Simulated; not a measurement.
# Geometry relaxation, with input and output: SiNH₇O (part 1 of 2)

- system: SiNH₇O
- method: RKS B3LYP/6-31G*

The input holds or restrains some coordinates. It belongs to a series of runs on one base structure; here: pulled along the bonds that form and break, towards end A. Figures and captions count atoms from 1; the log counts them from 0 in places.

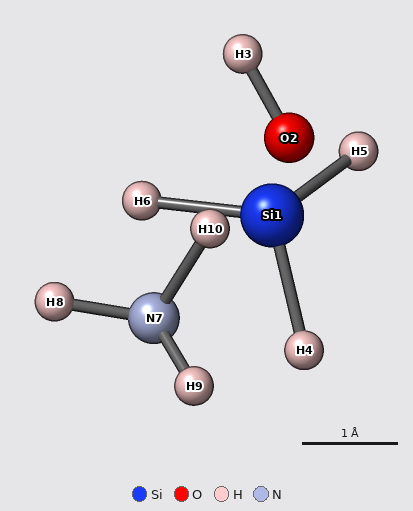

Figure 1. The structure as given in the input (ball-and-stick view, seen at a tilt; atoms are numbered from 1 in the order of the input). Bond lengths as drawn: H–N 1.06 to 1.31 Å, H–O 1.01 Å and H–Si 1.46 Å.

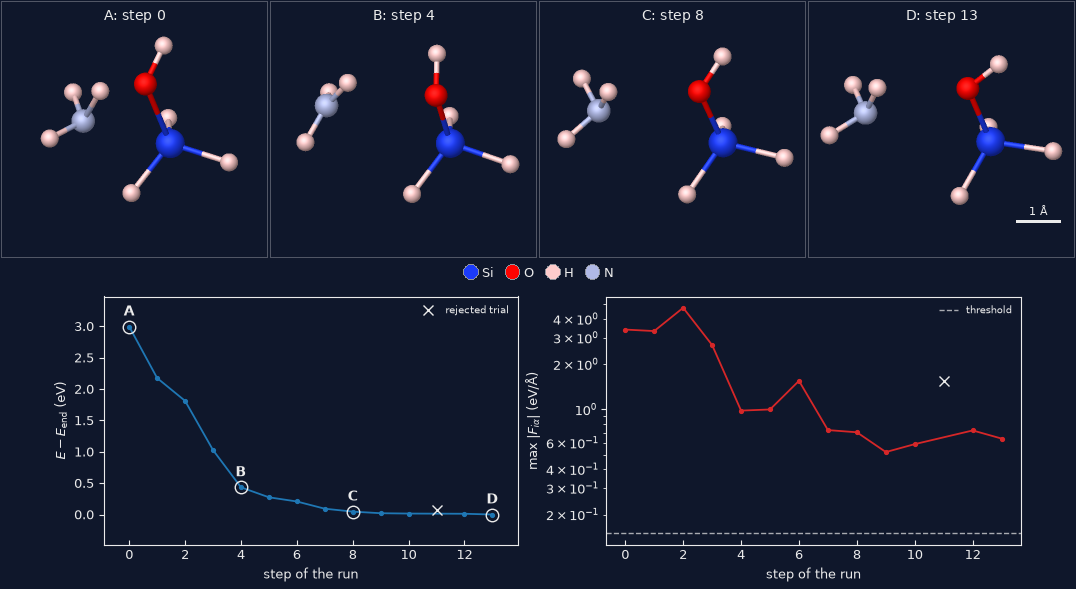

Figure 2. Frames of the restrained relaxation (ball-and-stick view, seen at a tilt) above the curves, on which the letters mark them (the first geometry is step 0 here and step 1 in the log).

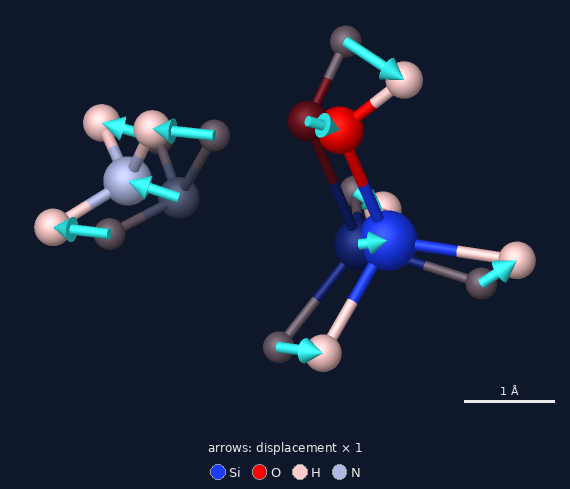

Figure 3. Start (faint) and end (solid) with the displacements as teal arrows, at true length (ball-and-stick view, seen at a tilt). The two geometries are laid on each other by the best rigid fit. Over 13 geometry steps the energy falls by 2.995 eV. The largest force component goes from 3.4 to 0.64 eV/Å. The line search rejected the trial step at point 11 (counted from 0) and went back. The atom that moves furthest after the best rigid fit is H3 (0.83 Å). By element the largest moves are H 0.83 Å, N 0.60 Å, O 0.46 Å, Si 0.33 Å. Among the contacts that change: Si1–O2 2.030 → 1.683 Å, N7–H10 1.311 → 1.037 Å, Si1–H5 1.459 → 1.501 Å, O2–H3 1.010 → 0.970 Å. Among the angles that change: H9–N7–H10 88.6° → 106.9°, H8–N7–H9 120.0° → 106.4°, O2–Si1–H6 109.5° → 114.0°. (Atoms are counted from 1 in the order of the input.)

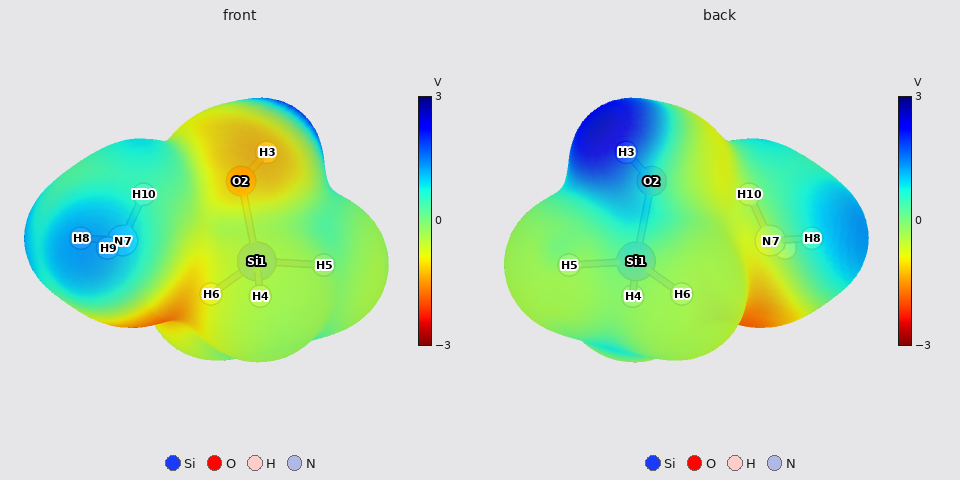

Figure 4. The electrostatic potential painted on the density surface at 0.002 e/bohr³, seen at a tilt and from behind; the colour scale runs from red (negative) to blue (positive). A positive charge is drawn to the negative regions and a negative charge to the positive ones.

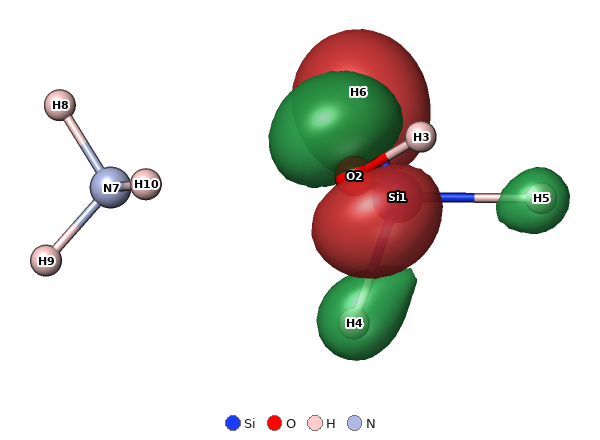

Figure 5. One frontier orbital at ±0.2 Å⁻³ᐟ² (green and red are the two phases), seen from the side. The HOMO−1, at −7.88 eV. It lies mainly on O2 (50 %), Si1 (20 %) and H6 (15 %).

These pictures come from the run below.

**Input**
```yaml
crystal:
  periodic: [false, false, false]
  atoms:
    - { symbol: Si, position_ang: [0.0, 0.0, 0.0] }
    - { symbol: O, position_ang: [0.0, 0.0, 2.03] }
    - { symbol: H, position_ang: [-0.9095, -0.2814, 2.3671] }
    - { symbol: H, position_ang: [1.3768, 0.0, -0.4862] }
    - { symbol: H, position_ang: [-0.6877, 1.1914, -0.4862] }
    - { symbol: H, position_ang: [-0.6877, -1.1914, -0.4862] }
    - { symbol: "N", position_ang: [1.1065, -1.6802, 0.6685] }
    - { symbol: H, position_ang: [0.6674, -2.6449, 0.6516] }
    - { symbol: H, position_ang: [2.0989, -1.5558, 1.0196] }
    - { symbol: H, position_ang: [0.6843, -1.0392, 1.7311] }
basis:
  gaussian: { orbitals: "6-31G*" }
hamiltonian:
  xc: b3lyp
relax:
  f_tol: 0.15
  max_steps: 25
  restrain:
    - { distance: [0, 6], at: 3.02, k: 30.0 }
    - { distance: [9, 1], at: 2.21, k: 30.0 }
    - { distance: [0, 1], at: 1.68, k: 30.0 }
    - { distance: [9, 6], at: 1.06, k: 30.0 }
output:
  orbitals: {}
```

Launch command:
```bash
dft run input.yaml --threads 1 --pin off --max-ram 2048MiB --backend cpu --events-out ev --progress --plain --runs-dir out
```

**Log**
```
The last accepted step is kept in [file] (removed where the run ends without a failure and the disk answers)
Engine: dft, aarch64-unknown-linux-gnu
Functional definition: B3LYP
  parameter a0 = 0.2
  parameter ax = 0.72
  parameter ac = 0.81
  exchange = (1 - a0 - ax)*slater_x + ax*b88_x + a0*exact_x
  correlation = (1 - ac)*vwn_rpa_c + ac*lyp_c
708 factors; integrals over basis functions are off by at most 5.9e-4 eV
mean field evaluation 1: about -11518.5580 eV, gradient 6.4e1 eV
mean field evaluation 2: about -11505.2361 eV, gradient 1.0e2 eV
mean field evaluation 4: about -11526.3026 eV, gradient 5.1e0 eV
mean field evaluation 8: about -11526.3640 eV, gradient 3.0e-2 eV
mean field -11526.36399566 eV, -423.5860639903 hartree, gradient 6.5e-5 eV, S^2 0.000000; 0 other end points of the search recorded, 0 dependent functions left out
the calculation of the forces begins
reference -11526.36420056 eV, -423.5860715204 hartree; 18, 18 occupied and 45, 45 virtual orbitals, 708 factors
relax step   1: F+E_penalty+E_count = -11526.36399566 eV  Δ(F+E_penalty+E_count) = +0.000e0 eV  max|allowed force component| = 3.396e0 eV/Å  E_restraint = 27.91459362 eV  max|allowed force component, restraints' pulls added| = 2.797e1 eV/Å  Δτ_max = 0.0000 Å  (23 SCF iters, accepted)
  distance Si 0 - N 6 = 2.1200 Å
  distance H 9 - O 1 = 1.2797 Å
  distance Si 0 - O 1 = 2.0300 Å
  distance H 9 - N 6 = 1.3108 Å
these checks for a lower state are left out or cut short: starts, cluster_reference, orbital_swaps, neighbouring_geometries, increment
708 factors; integrals over basis functions are off by at most 6.9e-4 eV
mean field evaluation 16: about -11526.0464 eV, gradient 1.5e1 eV
mean field -11527.18454839 eV, -423.6162187470 hartree, gradient 7.8e-5 eV, S^2 0.000000; 0 other end points of the search recorded, 0 dependent functions left out
[... from here on the field's lines of each further geometry are left out, up to the last ...]
relax step   2: F+E_penalty+E_count = -11527.18454839 eV  Δ(F+E_penalty+E_count) = -8.206e-1 eV  max|allowed force component| = 3.320e0 eV/Å  E_restraint = 11.46129863 eV  max|allowed force component, restraints' pulls added| = 1.836e1 eV/Å  Δτ_max = 0.1962 Å  (28 SCF iters, accepted)
relax step   3: F+E_penalty+E_count = -11527.54823457 eV  Δ(F+E_penalty+E_count) = -3.637e-1 eV  max|allowed force component| = 4.742e0 eV/Å  E_restraint = 3.03967565 eV  max|allowed force component, restraints' pulls added| = 6.726e0 eV/Å  Δτ_max = 0.1946 Å  (29 SCF iters, accepted)
relax step   4: F+E_penalty+E_count = -11528.33256718 eV  Δ(F+E_penalty+E_count) = -7.843e-1 eV  max|allowed force component| = 2.681e0 eV/Å  E_restraint = 0.20169371 eV  max|allowed force component, restraints' pulls added| = 2.172e0 eV/Å  Δτ_max = 0.1947 Å  (27 SCF iters, accepted)
relax step   5: F+E_penalty+E_count = -11528.92613330 eV  Δ(F+E_penalty+E_count) = -5.936e-1 eV  max|allowed force component| = 9.820e-1 eV/Å  E_restraint = 0.02727895 eV  max|allowed force component, restraints' pulls added| = 1.359e0 eV/Å  Δτ_max = 0.1947 Å  (27 SCF iters, accepted)
relax step   6: F+E_penalty+E_count = -11529.08503668 eV  Δ(F+E_penalty+E_count) = -1.589e-1 eV  max|allowed force component| = 9.992e-1 eV/Å  E_restraint = 0.01892138 eV  max|allowed force component, restraints' pulls added| = 1.206e0 eV/Å  Δτ_max = 0.1877 Å  (26 SCF iters, accepted)
relax step   7: F+E_penalty+E_count = -11529.15196805 eV  Δ(F+E_penalty+E_count) = -6.693e-2 eV  max|allowed force component| = 1.549e0 eV/Å  E_restraint = 0.01746103 eV  max|allowed force component, restraints' pulls added| = 2.012e0 eV/Å  Δτ_max = 0.1956 Å  (27 SCF iters, accepted)
relax step   8: F+E_penalty+E_count = -11529.26704456 eV  Δ(F+E_penalty+E_count) = -1.151e-1 eV  max|allowed force component| = 7.286e-1 eV/Å  E_restraint = 0.00733966 eV  max|allowed force component, restraints' pulls added| = 7.082e-1 eV/Å  Δτ_max = 0.2000 Å  (26 SCF iters, accepted)
relax step   9: F+E_penalty+E_count = -11529.31343359 eV  Δ(F+E_penalty+E_count) = -4.639e-2 eV  max|allowed force component| = 7.046e-1 eV/Å  E_restraint = 0.00827100 eV  max|allowed force component, restraints' pulls added| = 5.438e-1 eV/Å  Δτ_max = 0.1999 Å  (28 SCF iters, accepted)
relax step  10: F+E_penalty+E_count = -11529.33883556 eV  Δ(F+E_penalty+E_count) = -2.540e-2 eV  max|allowed force component| = 5.205e-1 eV/Å  E_restraint = 0.01033990 eV  max|allowed force component, restraints' pulls added| = 1.615e-1 eV/Å  Δτ_max = 0.1455 Å  (26 SCF iters, accepted)
relax step  11: F+E_penalty+E_count = -11529.34439034 eV  Δ(F+E_penalty+E_count) = -5.555e-3 eV  max|allowed force component| = 5.878e-1 eV/Å  E_restraint = 0.00878735 eV  max|allowed force component, restraints' pulls added| = 1.141e-1 eV/Å  Δτ_max = 0.1315 Å  (25 SCF iters, accepted)
relax step  12: F+E_penalty+E_count = -11529.29293967 eV  Δ(F+E_penalty+E_count) = +5.145e-2 eV  max|allowed force component| = 1.556e0 eV/Å  E_restraint = 0.00290226 eV  max|allowed force component, restraints' pulls added| = 1.556e0 eV/Å  Δτ_max = 0.1838 Å  (28 SCF iters, rejected (line search))
relax step  13: F+E_penalty+E_count = -11529.34763311 eV  Δ(F+E_penalty+E_count) = -3.243e-3 eV  max|allowed force component| = 7.247e-1 eV/Å  E_restraint = 0.00616957 eV  max|allowed force component, restraints' pulls added| = 2.839e-1 eV/Å  Δτ_max = 0.0899 Å  (23 SCF iters, accepted)
the calculation of the forces begins
reference -11529.35970924 eV, -423.6961544337 hartree; 18, 18 occupied and 45, 45 virtual orbitals, 708 factors
relax step  14: F+E_penalty+E_count = -11529.35948297 eV  Δ(F+E_penalty+E_count) = -1.185e-2 eV  max|allowed force component| = 6.398e-1 eV/Å  E_restraint = 0.00813734 eV  max|allowed force component, restraints' pulls added| = 1.323e-1 eV/Å  Δτ_max = 0.0999 Å  (27 SCF iters, accepted)
  distance Si 0 - N 6 = 3.0205 Å
  distance H 9 - O 1 = 2.2118 Å
  distance Si 0 - O 1 = 1.6826 Å
  distance H 9 - N 6 = 1.0369 Å
708 factors; integrals over basis functions are off by at most 6.7e-4 eV
mean field -11529.35948297 eV, -423.6961461186 hartree, gradient 1.7e-5 eV, S^2 0.000000; 1 other end points of the search recorded, 0 dependent functions left out
the calculation of the forces begins
reference -11529.35970924 eV, -423.6961544337 hartree; 18, 18 occupied and 45, 45 virtual orbitals, 708 factors
Total energy: -11529.35970924 eV, -423.6961544337 hartree
Atom 0 at    -0.233397     0.235729     0.009481 Å, force     0.019038    -0.010020    -0.036397 eV/Å
Atom 1 at    -0.286795     0.069933     1.683016 Å, force    -0.146176     0.028001     0.107709 eV/Å
Atom 2 at    -1.070809     0.475427     2.084179 Å, force     0.132277    -0.027290    -0.068339 eV/Å
Atom 3 at     1.141440     0.560232    -0.430933 Å, force    -0.019163    -0.007587    -0.011850 eV/Å
Atom 4 at    -1.103685     1.411844    -0.324180 Å, force    -0.000806    -0.004461     0.007780 eV/Å
Atom 5 at    -0.796677    -0.921948    -0.729735 Å, force     0.010785     0.014865    -0.004278 eV/Å
Atom 6 at     1.420678    -2.114817     0.938091 Å, force    -0.194382     0.264884     0.639751 eV/Å
Atom 7 at     1.050501    -3.065577     0.960151 Å, force     0.014696     0.051677    -0.021124 eV/Å
Atom 8 at     2.434934    -2.197970     1.011836 Å, force    -0.045115     0.016564    -0.013687 eV/Å
Atom 9 at     1.092810    -1.654353     1.807394 Å, force     0.228846    -0.326633    -0.599565 eV/Å
Dipole moment:    -0.054898    -0.176186     0.311238 e Å
```

Run time: the B3LYP/6-31G* relaxation behind this (10 atoms in its input) took 42 s of wall time on one thread of Arm Neoverse V1, with a peak memory of 0.13 GiB. The host was shared, so the time is rough. The program was a development build.
